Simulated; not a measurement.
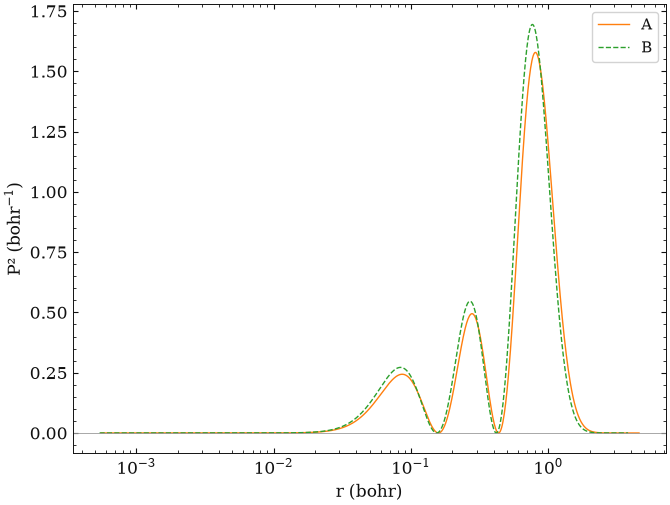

Two nuclei with the same 79 electrons, [Xe] 4f14 5d10 6s1 (high spin), were computed: Np¹⁴⁺; Pa¹²⁺. Method: scalar-relativistic Kohn-Sham, LDA (Slater exchange, VWN5 correlation), spin-polarised, spherical densities, finite nucleus; computed with the in-house radial solver.

The plot shows P² of the 5d up orbital in both runs (large components where relativistic).

Which curve belongs to which run?

A is Pa¹²⁺ (⟨r⟩ = 0.875 bohr, eigenvalue −264.4 eV); B is Np¹⁴⁺ (⟨r⟩ = 0.823 bohr, eigenvalue −326.7 eV). The larger nuclear charge pulls the orbital in.

Of two timed runs behind this, the shorter needed 13 s of wall time and the longer 16 s, on one thread (processor not recorded).
